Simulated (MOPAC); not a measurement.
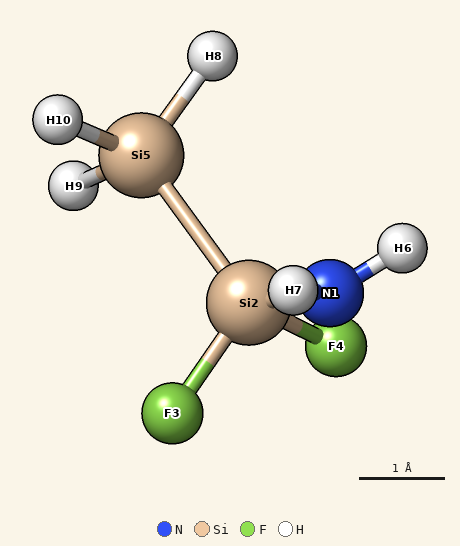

**Figure 1.** The input geometry (ball-and-stick view, seen at a tilt; atoms are numbered from 1 in the order of the input). Bond lengths as drawn: F–Si 1.61 Å, H–N 1.01 Å, H–Si 1.47 to 1.61 Å, N–Si 1.71 Å and Si–Si 2.29 Å.

**Property calculation, with input and output: Si2NH5F2**

System: Si2NH5F2, SMILES N[Si](F)(F)[SiH3].
Method: PM6-D3H4, closed shell, dispersion D3H4, COSMO solvent dmso (MOPAC 23.2.5).

A bond length was changed on purpose from its optimised value.

Input (run.mop)
```
PM6-D3H4 1SCF EPS=46.8 SUPER BONDS AUX(PRECISION=6) T=10M THREADS=1


N  -1.12430 1  0.82840 1 -1.49090 1
Si -0.30830 1 -0.38420 1 -0.59540 1
F   0.63240 1 -1.10510 1 -1.67790 1
F  -1.43350 1 -1.50080 1 -0.34380 1
Si  0.85210 1  0.06210 1  1.32950 1
H  -1.98360 1  1.21980 1 -1.14510 1
H  -0.60490 1  1.51070 1 -2.01640 1
H  -0.02950 1  0.65790 1  2.34230 1
H   1.52410 1 -1.24910 1  1.98340 1
H   1.92570 1  1.03310 1  1.07920 1
```

File mol.sdf
```

     RDKit          3D

 10  9  0  0  0  0  0  0  0  0999 V2000
   -1.1243    0.8284   -1.4909 N   0  0  0  0  0  0  0  0  0  0  0  0
   -0.3083   -0.3842   -0.5954 Si  0  0  0  0  0  4  0  0  0  0  0  0
    0.6324   -1.1051   -1.6779 F   0  0  0  0  0  0  0  0  0  0  0  0
   -1.4335   -1.5008   -0.3438 F   0  0  0  0  0  0  0  0  0  0  0  0
    0.8521    0.0621    1.3295 Si  0  0  0  0  0  4  0  0  0  0  0  0
   -1.9836    1.2198   -1.1451 H   0  0  0  0  0  0  0  0  0  0  0  0
   -0.6049    1.5107   -2.0164 H   0  0  0  0  0  0  0  0  0  0  0  0
   -0.0295    0.6579    2.3423 H   0  0  0  0  0  0  0  0  0  0  0  0
    1.5241   -1.2491    1.9834 H   0  0  0  0  0  0  0  0  0  0  0  0
    1.9257    1.0331    1.0792 H   0  0  0  0  0  0  0  0  0  0  0  0
  2  1  1  0
  3  2  1  0
  4  2  1  0
  5  2  1  0
  6  1  1  0
  7  1  1  0
  8  5  1  0
  9  5  1  0
 10  5  1  0
M  END
$$$$
```

Hardware: 1 thread of Intel Xeon @ 2.50GHz (Skylake/Cascade Lake), 176 GiB of memory available, shared host.

Run as:
```bash
obabel mol.sdf -omop -xk "PM6-D3H4 1SCF EPS=46.8 SUPER BONDS AUX(PRECISION=6) T=10M THREADS=1" -O run.mop
mopac run.mop
```

What the program printed
```
MOPAC v23.2.5
PM6-D3H4 CALCULATION RESULTS

 *  PM6-D3H4   - CORRECT DISPERSION AND HYDROGEN BOND TERMS USING THE D3H4 METHOD
 *  EPS=46.8   - USE COSMO IMPLICIT SOLVATION MODEL
 *  1SCF       - DO 1 SCF AND THEN STOP
 *  THREADS=1  - MULTI-THREADING NOT USED
 *  AUX        - OUTPUT AUXILIARY INFORMATION
 *  BONDS      - FINAL BOND-ORDER MATRIX TO BE PRINTED
 *  SUPER      - PRINT SUPERDELOCALIZABILITIES
PM6-D3H4 1SCF EPS=46.8 SUPER BONDS AUX(PRECISION=6) T=10M THREADS=1

   ATOM   CHEMICAL          X               Y               Z
  NUMBER   SYMBOL      (ANGSTROMS)     (ANGSTROMS)     (ANGSTROMS)

     1       N         -1.12430000  *   0.82840000  *  -1.49090000  *
     2      Si         -0.30830000  *  -0.38420000  *  -0.59540000  *
     3       F          0.63240000  *  -1.10510000  *  -1.67790000  *
     4       F         -1.43350000  *  -1.50080000  *  -0.34380000  *
     5      Si          0.85210000  *   0.06210000  *   1.32950000  *
     6       H         -1.98360000  *   1.21980000  *  -1.14510000  *
     7       H         -0.60490000  *   1.51070000  *  -2.01640000  *
     8       H         -0.02950000  *   0.65790000  *   2.34230000  *
     9       H          1.52410000  *  -1.24910000  *   1.98340000  *
    10       H          1.92570000  *   1.03310000  *   1.07920000  *

          CARTESIAN COORDINATES

    NO.       ATOM           X           Y           Z

     1         N         -1.1243      0.8284     -1.4909
     2        Si         -0.3083     -0.3842     -0.5954
     3         F          0.6324     -1.1051     -1.6779
     4         F         -1.4335     -1.5008     -0.3438
     5        Si          0.8521      0.0621      1.3295
     6         H         -1.9836      1.2198     -1.1451
     7         H         -0.6049      1.5107     -2.0164
     8         H         -0.0295      0.6579      2.3423
     9         H          1.5241     -1.2491      1.9834
    10         H          1.9257      1.0331      1.0792

           Empirical Formula: H5 N Si2 F2  =    10 atoms

      MOLECULAR POINT GROUP   :   Cs

      RHF CALCULATION, NO. OF DOUBLY OCCUPIED LEVELS = 16

 -------------------------------------------------------------------------------
 PM6-D3H4 1SCF EPS=46.8 SUPER BONDS AUX(PRECISION=6) T=10M THREADS=1

     1SCF WAS SPECIFIED, SO BFGS WAS NOT USED
     SCF FIELD WAS ACHIEVED

                              PM6-D3H4 CALCULATION

          FINAL HEAT OF FORMATION =       -198.12025 KCAL/MOL =    -828.93511 KJ/MOL
          VAN DER WAALS AREA      =        135.74 SQUARE ANGSTROMS

          DIELECTRIC ENERGY       =         -0.44600 EV
          COSMO AREA              =        135.74 SQUARE ANGSTROMS
          COSMO VOLUME            =        129.13 CUBIC ANGSTROMS

          IONIZATION POTENTIAL    =          9.287347 EV
          HOMO LUMO ENERGIES (EV) =         -9.287 -0.362
          NO. OF FILLED LEVELS    =         16
          MOLECULAR WEIGHT        =        113.2140         POINT GROUP:  Cs

          MOLECULAR DIMENSIONS (Angstroms)

            Atom       Atom       Distance
            H     9    H     6     5.30914
            H     8    F     3     4.29792
            H    10    F     4     3.78531

          SCF CALCULATIONS        =          2

          WALL-CLOCK TIME         =      0.023 SECONDS
          COMPUTATION TIME        =      0.022 SECONDS

   ATOM   CHEMICAL          X               Y               Z
  NUMBER   SYMBOL      (ANGSTROMS)     (ANGSTROMS)     (ANGSTROMS)

     1       N         -1.12430000  *   0.82840000  *  -1.49090000  *
     2      Si         -0.30830000  *  -0.38420000  *  -0.59540000  *
     3       F          0.63240000  *  -1.10510000  *  -1.67790000  *
     4       F         -1.43350000  *  -1.50080000  *  -0.34380000  *
     5      Si          0.85210000  *   0.06210000  *   1.32950000  *
     6       H         -1.98360000  *   1.21980000  *  -1.14510000  *
     7       H         -0.60490000  *   1.51070000  *  -2.01640000  *
     8       H         -0.02950000  *   0.65790000  *   2.34230000  *
     9       H          1.52410000  *  -1.24910000  *   1.98340000  *
    10       H          1.92570000  *   1.03310000  *   1.07920000  *

                             CARTESIAN COORDINATES

   1    N       -1.124300000     0.828400000    -1.490900000
   2   Si       -0.308300000    -0.384200000    -0.595400000
   3    F        0.632400000    -1.105100000    -1.677900000
   4    F       -1.433500000    -1.500800000    -0.343800000
   5   Si        0.852100000     0.062100000     1.329500000
   6    H       -1.983600000     1.219800000    -1.145100000
   7    H       -0.604900000     1.510700000    -2.016400000
   8    H       -0.029500000     0.657900000     2.342300000
   9    H        1.524100000    -1.249100000     1.983400000
  10    H        1.925700000     1.033100000     1.079200000

           Empirical Formula: H5 N Si2 F2  =    10 atoms

      MOLECULAR POINT GROUP   :   Cs

                  EIGENVALUES
 -40.35795 -40.24418 -30.43119 -19.33471 -17.46747 -16.86656 -16.04113 -15.88262
 -15.70151 -15.27511 -14.99177 -14.37619 -11.57658 -11.38600 -10.58854  -9.28735
  -0.36194  -0.28794   0.33151   1.04397   1.22037   1.30215   1.40303   1.64784
   2.14903   2.17243   2.23917   2.48645   3.67434   3.82333   4.21023   4.52273
   4.76046   6.29492   7.25455

           SUPERDELOCALIZABILITIES

 Mulliken electronegativity:        4.824641
 Parr & Pople absolute hardness:    4.462706
 Schuurmann MO shift alpha:        -4.824641

 Ehomo:                            -9.287347
 Elumo:                            -0.361935

  a   n        Dn(r)        De(r)   q(r) - Z(r)

  N   1    -0.266627    -0.593581    -5.536712
 Si   2    -2.296427    -0.404652    -3.420591
  F   3    -1.118334    -0.139079    -1.002466
  F   4    -0.319293    -0.424345    -5.849086
 Si   5    -0.836489    -1.186925   -12.539839

 Total:    -4.837169    -2.748582

  a   n        piS(r)

  N   1    -0.166752
 Si   2    -0.314881
  F   3    -0.062021
  F   4    -0.061968
 Si   5    -0.323816

 Total:    -0.929438

  a   n       homo-1         homo         lumo       lumo+1

  N   1    61.919762    19.012336     0.201955     4.331828
 Si   2    16.209849    34.812350    68.844558    63.867734
  F   3     3.741727    15.111162    30.034403    29.943894
  F   4     0.073984     2.174184     7.729959     8.428337
 Si   5    11.611652    31.198823     7.772313     8.558433

              NET ATOMIC CHARGES AND DIPOLE CONTRIBUTIONS

  ATOM NO.   TYPE          CHARGE      No. of ELECS.   s-Pop       p-Pop       d-Pop
    1          N          -0.536710        5.5367     1.49275     4.04396
    2         Si           0.579408        3.4206     1.06363     1.07576     1.28120
    3          F          -0.354598        7.3546     1.93394     5.42066
    4          F          -0.352536        7.3525     1.93390     5.41863
    5         Si           0.170378        3.8296     1.24928     2.15379     0.42656
    6          H           0.273687        0.7263     0.72631
    7          H           0.271769        0.7282     0.72823
    8          H          -0.016190        1.0162     1.01619
    9          H          -0.024873        1.0249     1.02487
   10          H          -0.010335        1.0103     1.01034
 DIPOLE           X         Y         Z       TOTAL
 POINT-CHG.     0.415     4.892     2.104     5.341
 HYBRID        -0.492    -0.407    -0.918     1.118
 SUM           -0.077     4.485     1.186     4.640

          ATOMIC ORBITAL ELECTRON POPULATIONS

     Atom    s        px        py        pz      x^2-y^2     xz        z^2       yz        xy
    1  N   1.49275   1.25693   1.33229   1.45474
    2 Si   1.06363   0.30494   0.33058   0.44025   0.21942   0.31025   0.25267   0.22013   0.27874
    3  F   1.93394   1.79739   1.83902   1.78425
    4  F   1.93390   1.77254   1.77149   1.87460
    5 Si   1.24928   0.71923   0.73195   0.70261   0.02607   0.11634   0.05877   0.07552   0.14987
    6  H   0.72631
    7  H   0.72823
    8  H   1.01619
    9  H   1.02487
   10  H   1.01034

          BONDING CONTRIBUTION OF EACH M.O.

  0.3029  0.2931  1.5199  1.5695  1.3660  1.8716  0.5495  0.5911  0.9364  0.5599
  0.4316  1.5613  2.0687  2.0127  1.2656  1.8856 -0.3244 -0.4809 -1.5401 -0.4587
 -1.0129 -0.2734 -0.2510 -0.7273 -0.5252 -0.1018 -0.6132 -1.4508 -1.6202 -1.4039
 -1.2116 -1.6198 -1.6146 -1.7598 -1.7958

            (VALENCIES)   BOND ORDERS

     1  N     (3.233)     2 Si 1.422     7  H 0.881     6  H 0.880     5 Si 0.024

     2 Si     (4.610)     1  N 1.422     4  F 1.063     3  F 1.058     5 Si 0.940     6  H 0.037     7  H 0.037
                          9  H 0.018    10  H 0.017     8  H 0.017

     3  F     (1.100)     2 Si 1.058     5 Si 0.017

     4  F     (1.104)     2 Si 1.063     5 Si 0.016

     5 Si     (3.887)    10  H 0.962     8  H 0.962     9  H 0.958     2 Si 0.940     1  N 0.024     3  F 0.017
                          4  F 0.016

     6  H     (0.925)     1  N 0.880     2 Si 0.037

     7  H     (0.926)     1  N 0.881     2 Si 0.037

     8  H     (1.000)     5 Si 0.962     2 Si 0.017

     9  H     (0.999)     5 Si 0.958     2 Si 0.018

    10  H     (1.000)     5 Si 0.962     2 Si 0.017

 *                    *
 * JOB ENDED NORMALLY *
 *                    *

 TOTAL JOB TIME:             0.03 SECONDS

 == MOPAC DONE ==
```

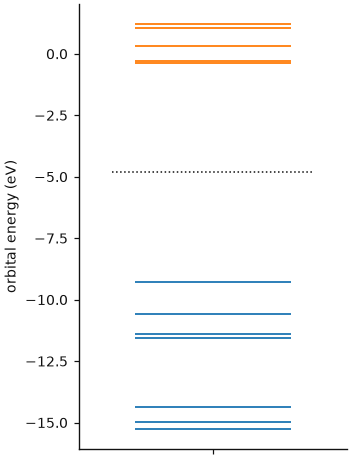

**Figure 2.** Orbital energies near the frontier; the dotted line parts filled from empty levels, and levels within 0.02 eV of each other stand side by side. Highest filled −9.29 eV, lowest empty −0.36 eV, 8.93 eV apart.

Results in brief

- outcome: converged
- heat of formation: −198.12 kcal/mol
- basis functions: 35
- HOMO: −9.29 eV
- LUMO: −0.36 eV
- dipole moment: 4.64 D
- peak memory: 0.12 GiB

Notes

MOPAC's energies along a path are heats of formation.
